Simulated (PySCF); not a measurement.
# Geometry relaxation of C8H24Ga2N2

C8H24Ga2N2, computed with PBE0-D3(BJ)/def2-SVP geometry optimisation, gas phase (PySCF 2.14.0).

It belongs to a series of runs on one base structure; here: bridge NH2.

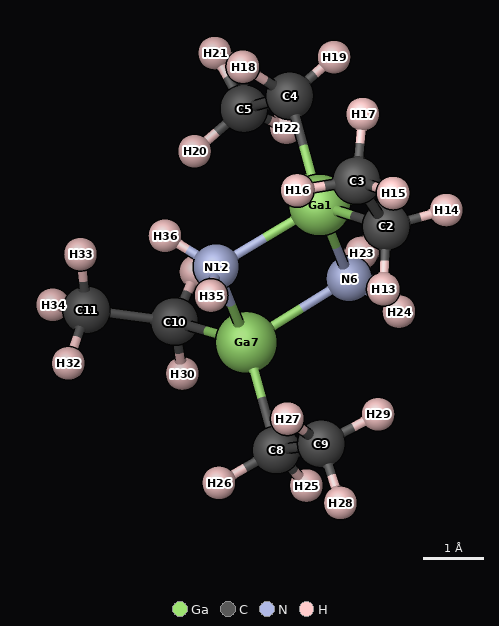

Figure 1. The structure as given in the input (ball-and-stick view, seen at a tilt; atoms are numbered from 1 in the order of the input). Sticks mark near contacts. Bond lengths as drawn: C–C 1.49 to 1.63 Å, C–Ga 1.95 to 2.10 Å, C–H 1.01 to 1.16 Å, Ga–N 2.04 to 2.11 Å and H–N 0.98 to 1.04 Å.

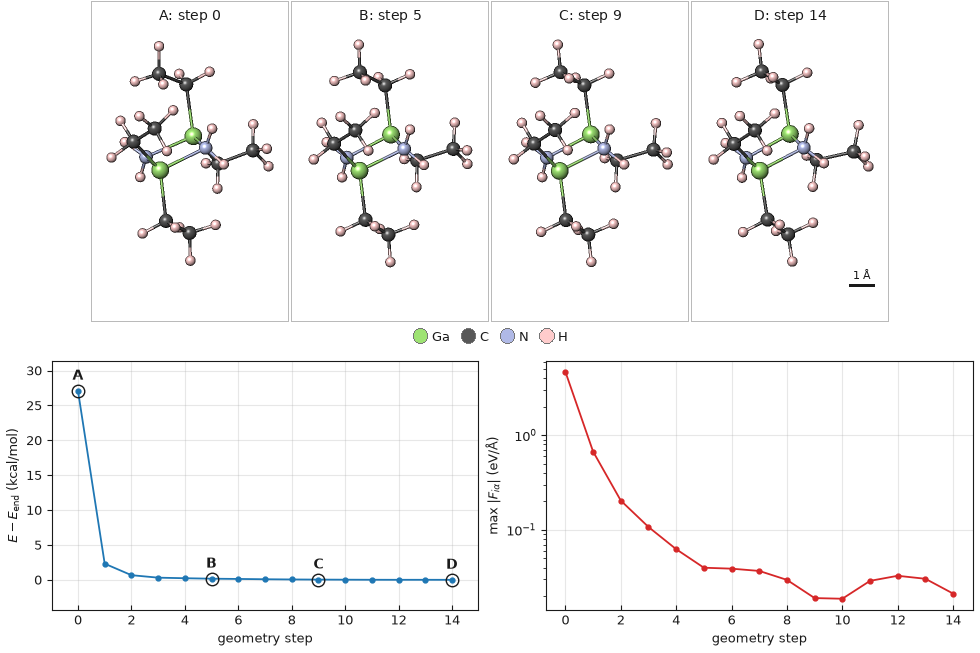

Figure 2. Frames of the relaxation (ball-and-stick view, seen at a tilt) above the curves, on which the letters mark them (steps are counted from 0).

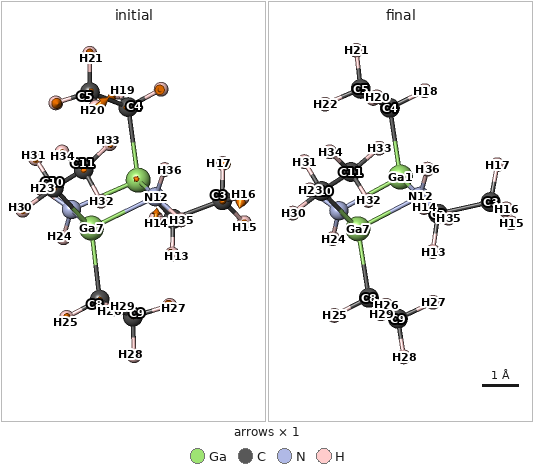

Figure 3. Before (left) and after (right) the relaxation, at one scale (ball-and-stick view, seen at a tilt). The orange arrows give the displacements, at true length. The atom that moves furthest after the best rigid fit is H20 (0.49 Å). Largest moves by element: H 0.49 Å, C 0.19 Å, Ga 0.17 Å, N 0.07 Å. Distances before and after: Ga1–C4 2.095 → 1.986 Å, C4–C5 1.632 → 1.526 Å, Ga7–C10 2.089 → 1.989 Å, C4–H19 1.008 → 1.104 Å. Among the angles that change: Ga1–C4–H19 117.0° → 108.4°, C5–C4–H18 102.0° → 110.1°, H27–C9–H29 114.1° → 106.3°. After 14 geometry steps the energy has fallen by 27.1 kcal/mol. Largest force component: 4.7 eV/Å at the start, 0.021 eV/Å at the end. (Atoms are counted from 1 in the order of the input.)

These pictures come from the run below.

### Input file
```
{"job": {"xc": "PBE0", "basis": "def2-SVP", "d3": "d3bj", "grid": 1, "maxiter": 40, "shake": 0.03, "kind": "geom"}, "charge": 0, "multiplicity": 1}
Ga     1.226020     0.738910     0.459300
C      3.010320    -0.044100     0.315480
C      3.563300    -0.293190     1.685300
C      0.632000     2.444800     1.520560
C     -0.910250     2.829300     1.151750
N      0.288100     0.890710    -1.429310
Ga    -1.051270    -0.603190    -0.978050
C     -0.490380    -2.256860    -2.048960
C      0.929290    -2.648640    -1.814020
C     -2.973130     0.205150    -0.840620
C     -3.803300    -0.328000     0.343920
N     -0.177290    -0.680220     0.894270
H      2.887250    -0.949390    -0.252820
H      3.663240     0.620770    -0.222760
H      4.596400    -0.780800     1.641490
H      2.976760    -0.904160     2.315950
H      3.730610     0.683480     2.255310
H      0.557000     2.197980     2.615640
H      1.194240     3.273880     1.407160
H     -1.637780     2.000470     1.204850
H     -1.339390     3.581810     1.865860
H     -0.920260     3.234270     0.161600
H     -0.089320     1.811350    -1.730570
H      0.913730     0.654220    -2.208500
H     -0.698450    -2.135050    -3.087580
H     -1.200780    -3.080240    -1.745800
H      1.138830    -2.993190    -0.788830
H      1.212650    -3.491940    -2.473550
H      1.597920    -1.851730    -2.165190
H     -3.523390     0.005430    -1.840500
H     -2.950470     1.297700    -0.815400
H     -3.801460    -1.447250     0.244090
H     -3.324810     0.018720     1.286220
H     -4.792740     0.051700     0.305990
H      0.230780    -1.558620     1.052850
H     -0.805040    -0.494180     1.680410
```

The first line tells a small driver script what to run in PySCF; the rest is the geometry in Å.

Command:
```bash
OMP_NUM_THREADS=2 python <driver script> task.json out
```

### The program's output
```
step   0  E = -4276.79365785  max force = 0.091262
step   1  E = -4276.83315989  max force = 0.013086
step   2  E = -4276.83578374  max force = 0.003970
step   3  E = -4276.83635396  max force = 0.002086
step   4  E = -4276.83648188  max force = 0.001215
step   5  E = -4276.83658972  max force = 0.000774
step   6  E = -4276.83664563  max force = 0.000757
step   7  E = -4276.83671527  max force = 0.000716
step   8  E = -4276.83676471  max force = 0.000575
step   9  E = -4276.83679584  max force = 0.000369
step  10  E = -4276.83681615  max force = 0.000364
step  11  E = -4276.83683396  max force = 0.000561
step  12  E = -4276.83684157  max force = 0.000637
step  13  E = -4276.83683975  max force = 0.000591
step  14  E = -4276.83684797  max force = 0.000413
optimisation converged
```

### Trajectory as extended XYZ (Å, eV, eV/Å), 6 of the 15 frames kept, from step=0 to step=14
```
36
Properties=species:S:1:pos:R:3:forces:R:3 step=0 energy=-116377.48315
Ga    1.2260    0.7389    0.4593   -1.3528   1.6010   0.0398
C     3.0103   -0.0441    0.3155   -0.8329   0.2653   0.5295
C     3.5633   -0.2932    1.6853    2.9227   1.3435   0.2282
C     0.6320    2.4448    1.5206   -4.6929  -4.1611   0.5342
C    -0.9103    2.8293    1.1518    1.4894  -0.3015   1.6265
N     0.2881    0.8907   -1.4293    0.1691   0.3037  -0.1252
Ga   -1.0513   -0.6032   -0.9780   -0.6323   0.5426  -0.3126
C    -0.4904   -2.2569   -2.0490   -1.6000  -0.0775   2.0971
C     0.9293   -2.6486   -1.8140    0.5830  -0.7579  -0.8616
C    -2.9731    0.2051   -0.8406   -0.0811  -0.7947  -1.3095
C    -3.8033   -0.3280    0.3439    2.1807  -0.7563  -0.7752
N    -0.1773   -0.6802    0.8943   -0.7333   1.7020  -0.7725
H     2.8872   -0.9494   -0.2528    0.1586  -0.8193  -0.5042
H     3.6632    0.6208   -0.2228    0.4817   0.4824  -0.6021
H     4.5964   -0.7808    1.6415   -0.9771   0.4155   0.1090
H     2.9768   -0.9042    2.3159   -1.1134  -1.0437   0.9094
H     3.7306    0.6835    2.2553   -0.2345  -0.9835  -0.5832
H     0.5570    2.1980    2.6156    0.5697   0.0536  -0.6122
H     1.1942    3.2739    1.4072    2.4135   3.2094  -0.4766
H    -1.6378    2.0005    1.2048    0.3768  -0.2171  -0.1540
H    -1.3394    3.5818    1.8659    0.4839  -0.1818  -0.4769
H    -0.9203    3.2343    0.1616   -0.3184   0.4803  -1.0243
H    -0.0893    1.8114   -1.7306    0.0791  -0.7012   0.6183
H     0.9137    0.6542   -2.2085   -0.0673  -0.1832   0.2860
H    -0.6985   -2.1351   -3.0876   -0.1782   0.4454  -1.2886
H    -1.2008   -3.0802   -1.7458    0.5160   0.4530  -0.0849
H     1.1388   -2.9932   -0.7888    0.1830   0.3821   0.0260
H     1.2127   -3.4919   -2.4735   -0.0125  -0.1551   0.1596
H     1.5979   -1.8517   -2.1652    0.3283   0.1947   0.5318
H    -3.5234    0.0054   -1.8405    0.7472  -0.0237   1.2847
H    -2.9505    1.2977   -0.8154    0.3084   0.3831   0.1312
H    -3.8015   -1.4472    0.2441   -0.2623   0.6843   0.6375
H    -3.3248    0.0187    1.2862   -0.2967  -0.4683  -0.0993
H    -4.7927    0.0517    0.3060   -1.4986   0.3558   0.1095
H     0.2308   -1.5586    1.0529    0.7622  -1.7439   0.3958
H    -0.8050   -0.4942    1.6804    0.1310   0.0719  -0.1910
36
Properties=species:S:1:pos:R:3:forces:R:3 step=3 energy=-116378.64497
Ga    1.1243    0.8011    0.4384   -0.0345   0.0175  -0.0317
C     2.9556    0.0408    0.3441    0.0047   0.0151   0.0653
C     3.5545   -0.2607    1.7177   -0.0388  -0.0289  -0.0215
C     0.5501    2.3921    1.4796    0.1073   0.0167   0.0421
C    -0.8704    2.8551    1.1785   -0.0612   0.0551  -0.0197
N     0.2914    0.8716   -1.4084    0.0386  -0.0442  -0.0245
Ga   -1.0581   -0.5864   -1.0036    0.0306  -0.0100   0.0328
C    -0.5563   -2.2244   -2.0114    0.0096  -0.0134  -0.0216
C     0.8916   -2.6792   -1.8493   -0.0034   0.0359   0.0499
C    -2.8968    0.1593   -0.8808    0.0083   0.0178  -0.0211
C    -3.7112   -0.3606    0.2997   -0.0459  -0.0321   0.0609
N    -0.2088   -0.6741    0.8368    0.0013  -0.0700  -0.0129
H     2.9313   -0.8781   -0.2666   -0.0117   0.0093  -0.0162
H     3.6028    0.7481   -0.2041    0.0015  -0.0068   0.0021
H     4.5606   -0.7095    1.6549    0.0066   0.0115   0.0053
H     2.9276   -0.9675    2.2895    0.0266   0.0154  -0.0057
H     3.6433    0.6494    2.3335    0.0041  -0.0045   0.0004
H     0.6409    2.1235    2.5477   -0.0024   0.0011   0.0006
H     1.2684    3.2194    1.3315   -0.0543  -0.0410  -0.0104
H    -1.6050    2.0364    1.2633    0.0020   0.0105   0.0241
H    -1.2126    3.6587    1.8531    0.0067  -0.0010  -0.0017
H    -0.9669    3.2510    0.1530    0.0061  -0.0258  -0.0005
H    -0.1144    1.7727   -1.6569   -0.0098  -0.0042  -0.0035
H     0.9402    0.6270   -2.1559   -0.0031   0.0301  -0.0132
H    -0.7774   -2.0453   -3.0791   -0.0130   0.0044   0.0168
H    -1.2410   -3.0358   -1.7074   -0.0106  -0.0001  -0.0175
H     1.1237   -2.9516   -0.8057   -0.0020  -0.0044  -0.0047
H     1.1345   -3.5608   -2.4659    0.0056  -0.0123  -0.0018
H     1.6113   -1.8903   -2.1252   -0.0032  -0.0047  -0.0318
H    -3.4182   -0.0741   -1.8257    0.0087   0.0076   0.0078
H    -2.8358    1.2604   -0.8367   -0.0084   0.0029  -0.0154
H    -3.7790   -1.4617    0.3067    0.0031   0.0088  -0.0182
H    -3.2696   -0.0691    1.2684    0.0109   0.0063  -0.0160
H    -4.7477    0.0204    0.3045    0.0278   0.0012  -0.0067
H     0.2207   -1.5772    1.0378   -0.0072   0.0245   0.0114
H    -0.8444   -0.4807    1.6098   -0.0008   0.0118  -0.0031
36
Properties=species:S:1:pos:R:3:forces:R:3 step=6 energy=-116378.65291
Ga    1.1018    0.8072    0.4407    0.0042  -0.0255   0.0276
C     2.9441    0.0733    0.3771    0.0091  -0.0109  -0.0356
C     3.5393   -0.2470    1.7459    0.0089   0.0085   0.0068
C     0.5314    2.4103    1.4659   -0.0282   0.0024  -0.0134
C    -0.9001    2.8744    1.2080    0.0161  -0.0301   0.0084
N     0.3075    0.8443   -1.4225   -0.0160   0.0299   0.0108
Ga   -1.0411   -0.6138   -1.0132   -0.0155  -0.0264  -0.0159
C    -0.5562   -2.2559   -2.0205   -0.0086   0.0075  -0.0066
C     0.8955   -2.7021   -1.8769    0.0040  -0.0091  -0.0069
C    -2.8737    0.1506   -0.8942    0.0097   0.0061   0.0162
C    -3.6851   -0.3607    0.2945    0.0163   0.0086  -0.0252
N    -0.2106   -0.6912    0.8323   -0.0118   0.0389   0.0058
H     2.9371   -0.8319   -0.2555   -0.0003  -0.0015   0.0040
H     3.5881    0.7967   -0.1537    0.0000   0.0063   0.0080
H     4.5591   -0.6635    1.6800   -0.0020   0.0005   0.0005
H     2.9317   -0.9840    2.2975   -0.0091  -0.0099   0.0026
H     3.6004    0.6495    2.3847   -0.0033  -0.0006   0.0004
H     0.6669    2.1804    2.5381    0.0036  -0.0049  -0.0038
H     1.2403    3.2291    1.2563    0.0151   0.0323   0.0004
H    -1.6380    2.0779    1.4023    0.0012  -0.0003   0.0034
H    -1.1901    3.7336    1.8367    0.0021   0.0069  -0.0080
H    -1.0495    3.1861    0.1607   -0.0050   0.0000  -0.0037
H    -0.1155    1.7357   -1.6786   -0.0018  -0.0057  -0.0071
H     0.9685    0.6141   -2.1634    0.0083  -0.0038   0.0074
H    -0.7952   -2.0775   -3.0841    0.0045   0.0011  -0.0041
H    -1.2381   -3.0663   -1.7078    0.0092  -0.0023   0.0081
H     1.1548   -2.9396   -0.8313    0.0028   0.0078   0.0017
H     1.1272   -3.6038   -2.4696   -0.0025   0.0000   0.0044
H     1.6037   -1.9217   -2.2027    0.0012  -0.0012   0.0020
H    -3.4003   -0.0829   -1.8356   -0.0013  -0.0050   0.0004
H    -2.8066    1.2517   -0.8565   -0.0006  -0.0015   0.0020
H    -3.7694   -1.4602    0.2937   -0.0038  -0.0013   0.0052
H    -3.2251   -0.0784    1.2569   -0.0035  -0.0050   0.0061
H    -4.7131    0.0391    0.3107   -0.0110   0.0033   0.0043
H     0.2278   -1.5833    1.0566    0.0132  -0.0069  -0.0014
H    -0.8587   -0.4902    1.5930   -0.0053  -0.0082  -0.0044
36
Properties=species:S:1:pos:R:3:forces:R:3 step=8 energy=-116378.65615
Ga    1.0934    0.8155    0.4424    0.0296   0.0056   0.0022
C     2.9383    0.0845    0.3810   -0.0203  -0.0159  -0.0183
C     3.5184   -0.2600    1.7504    0.0023  -0.0014   0.0125
C     0.5249    2.4335    1.4437   -0.0242   0.0180  -0.0151
C    -0.9234    2.8582    1.2135    0.0192  -0.0089   0.0125
N     0.3056    0.8410   -1.4241   -0.0105   0.0092  -0.0040
Ga   -1.0335   -0.6274   -1.0139   -0.0042   0.0133  -0.0201
C    -0.5339   -2.2704   -2.0116    0.0039   0.0032   0.0127
C     0.9262   -2.6909   -1.8715    0.0016  -0.0086  -0.0220
C    -2.8637    0.1428   -0.8988   -0.0184  -0.0137   0.0014
C    -3.6829   -0.3587    0.2886    0.0024   0.0117  -0.0093
N    -0.2133   -0.6841    0.8370    0.0090   0.0054   0.0093
H     2.9371   -0.8100   -0.2668    0.0091   0.0065  -0.0002
H     3.5852    0.8194   -0.1300    0.0025   0.0012   0.0071
H     4.5433   -0.6651    1.6902   -0.0016  -0.0036  -0.0025
H     2.9101   -1.0155    2.2766    0.0021   0.0038  -0.0031
H     3.5620    0.6223    2.4100   -0.0034   0.0009   0.0006
H     0.6946    2.2385    2.5176    0.0091   0.0042   0.0024
H     1.2095    3.2619    1.1889   -0.0055  -0.0098   0.0025
H    -1.6378    2.0639    1.4876   -0.0018  -0.0011  -0.0057
H    -1.2037    3.7512    1.7978   -0.0054   0.0004  -0.0006
H    -1.1202    3.1006    0.1557   -0.0016   0.0022   0.0002
H    -0.1273    1.7247   -1.6901    0.0025   0.0022   0.0056
H     0.9764    0.6165   -2.1582    0.0004  -0.0123   0.0053
H    -0.7823   -2.1084   -3.0756   -0.0006  -0.0033   0.0027
H    -1.1993   -3.0880   -1.6825    0.0028  -0.0027   0.0016
H     1.2028   -2.8885   -0.8223    0.0030   0.0026   0.0030
H     1.1639   -3.6085   -2.4369   -0.0046   0.0006   0.0039
H     1.6178   -1.9120   -2.2340    0.0009   0.0024   0.0084
H    -3.3903   -0.0928   -1.8399    0.0008   0.0017  -0.0014
H    -2.7929    1.2438   -0.8661    0.0081  -0.0010   0.0037
H    -3.7826   -1.4568    0.2870   -0.0012  -0.0029   0.0012
H    -3.2218   -0.0842    1.2527    0.0003  -0.0012   0.0020
H    -4.7058    0.0552    0.3043    0.0024  -0.0027   0.0005
H     0.2349   -1.5687    1.0733   -0.0059   0.0025  -0.0013
H    -0.8709   -0.4838    1.5895   -0.0026  -0.0082   0.0022
36
Properties=species:S:1:pos:R:3:forces:R:3 step=11 energy=-116378.65803
Ga    1.0946    0.8420    0.4325   -0.0205   0.0034  -0.0131
C     2.9347    0.1006    0.3791    0.0148   0.0120   0.0289
C     3.4798   -0.2888    1.7519   -0.0081  -0.0076  -0.0140
C     0.5166    2.4717    1.4103    0.0157  -0.0179   0.0147
C    -0.9513    2.8413    1.2221   -0.0200   0.0094  -0.0075
N     0.3041    0.8453   -1.4347    0.0084  -0.0201   0.0050
Ga   -1.0228   -0.6304   -1.0140    0.0078   0.0055   0.0213
C    -0.5011   -2.2875   -1.9770    0.0045  -0.0034  -0.0085
C     0.9692   -2.6770   -1.8552   -0.0030   0.0097   0.0174
C    -2.8595    0.1268   -0.9123    0.0119   0.0047  -0.0133
C    -3.6833   -0.3654    0.2745   -0.0053  -0.0143   0.0123
N    -0.2084   -0.6562    0.8431   -0.0047  -0.0119  -0.0010
H     2.9460   -0.7738   -0.2946   -0.0055   0.0007  -0.0093
H     3.5985    0.8470   -0.0917    0.0006   0.0016   0.0022
H     4.5044   -0.6960    1.7042    0.0011   0.0023   0.0025
H     2.8564   -1.0591    2.2372   -0.0013  -0.0001   0.0035
H     3.5073    0.5716    2.4407    0.0052   0.0003  -0.0010
H     0.7328    2.3126    2.4820   -0.0012   0.0059  -0.0019
H     1.1655    3.3124    1.1090   -0.0030   0.0041  -0.0137
H    -1.6286    2.0355    1.5514    0.0016  -0.0009  -0.0014
H    -1.2412    3.7463    1.7832    0.0035  -0.0054   0.0069
H    -1.1973    3.0372    0.1650    0.0053   0.0037   0.0013
H    -0.1306    1.7241   -1.7130    0.0041   0.0027  -0.0022
H     0.9796    0.6115   -2.1614   -0.0045   0.0073  -0.0082
H    -0.7722   -2.1625   -3.0404   -0.0066  -0.0030  -0.0009
H    -1.1425   -3.1096   -1.6125   -0.0024   0.0030   0.0041
H     1.2740   -2.8272   -0.8056   -0.0036  -0.0058  -0.0024
H     1.2087   -3.6124   -2.3890    0.0055   0.0004  -0.0059
H     1.6385   -1.9006   -2.2620   -0.0005  -0.0014  -0.0060
H    -3.3815   -0.1137   -1.8547    0.0004   0.0025   0.0004
H    -2.7860    1.2279   -0.8852   -0.0073   0.0008  -0.0002
H    -3.7894   -1.4632    0.2771    0.0023   0.0026  -0.0019
H    -3.2231   -0.0908    1.2392    0.0005   0.0021  -0.0033
H    -4.7040    0.0536    0.2868   -0.0002   0.0013  -0.0018
H     0.2443   -1.5356    1.0898   -0.0014  -0.0038  -0.0031
H    -0.8733   -0.4574    1.5896    0.0059   0.0095   0.0005
36
Properties=species:S:1:pos:R:3:forces:R:3 step=14 energy=-116378.65841
Ga    1.0943    0.8899    0.4134   -0.0143  -0.0212   0.0127
C     2.9386    0.1567    0.3957    0.0097   0.0085  -0.0058
C     3.4201   -0.3234    1.7628    0.0037   0.0005  -0.0007
C     0.4923    2.5339    1.3512   -0.0034  -0.0011  -0.0027
C    -0.9997    2.8328    1.2344    0.0050  -0.0041   0.0014
N     0.3149    0.8398   -1.4574    0.0117   0.0019  -0.0021
Ga   -0.9987   -0.6376   -1.0070   -0.0052  -0.0142   0.0108
C    -0.4614   -2.3190   -1.9185   -0.0185  -0.0023  -0.0142
C     1.0213   -2.6673   -1.8330    0.0036   0.0010   0.0029
C    -2.8461    0.0951   -0.9353    0.0106   0.0161   0.0053
C    -3.6761   -0.4044    0.2446    0.0041  -0.0022  -0.0080
N    -0.1923   -0.6154    0.8527   -0.0114   0.0038  -0.0106
H     2.9791   -0.6723   -0.3325    0.0000   0.0004  -0.0009
H     3.6244    0.9288    0.0048   -0.0033   0.0040   0.0035
H     4.4448   -0.7321    1.7351   -0.0011  -0.0014  -0.0002
H     2.7739   -1.1194    2.1706   -0.0029  -0.0012   0.0009
H     3.4205    0.4911    2.5060    0.0005   0.0003  -0.0003
H     0.7780    2.4386    2.4138   -0.0009   0.0017   0.0001
H     1.0811    3.3868    0.9707    0.0075   0.0069  -0.0029
H    -1.6213    2.0104    1.6265   -0.0004  -0.0014  -0.0015
H    -1.2973    3.7420    1.7843   -0.0013   0.0004  -0.0007
H    -1.3109    2.9822    0.1872   -0.0011   0.0024  -0.0008
H    -0.1221    1.7103   -1.7578   -0.0081  -0.0052  -0.0022
H     0.9941    0.5933   -2.1764    0.0017   0.0060   0.0003
H    -0.7760   -2.2517   -2.9750    0.0061  -0.0001  -0.0004
H    -1.0688   -3.1376   -1.4924    0.0047   0.0006   0.0039
H     1.3677   -2.7601   -0.7899   -0.0002  -0.0012   0.0000
H     1.2657   -3.6210   -2.3315    0.0009   0.0019  -0.0018
H     1.6551   -1.8962   -2.3024    0.0012   0.0016   0.0041
H    -3.3534   -0.1558   -1.8829    0.0014  -0.0038  -0.0013
H    -2.7892    1.1973   -0.9119   -0.0058  -0.0013   0.0020
H    -3.7703   -1.5031    0.2466    0.0005  -0.0010   0.0027
H    -3.2269   -0.1234    1.2125   -0.0016  -0.0001   0.0020
H    -4.7010    0.0044    0.2466   -0.0037  -0.0014   0.0004
H     0.2652   -1.4871    1.1170    0.0061   0.0010   0.0023
H    -0.8609   -0.4065    1.5930    0.0044   0.0042   0.0020
```

### Results in brief

```json
{"quantity": "outcome", "value": "converged"}
{"quantity": "total energy", "value": "−4276.836848 hartree"}
{"quantity": "dipole moment", "value": "0.34 D"}
{"quantity": "point group", "value": "C1"}
{"quantity": "hardware", "value": "2 CPU threads, shared host"}
{"quantity": "wall time", "value": "10 min (CPU time 22 min)"}
{"quantity": "peak memory", "value": "3.6 GiB"}
```

Hardware: 2 threads of Intel Xeon 6975P-C. The machine was shared with other jobs.
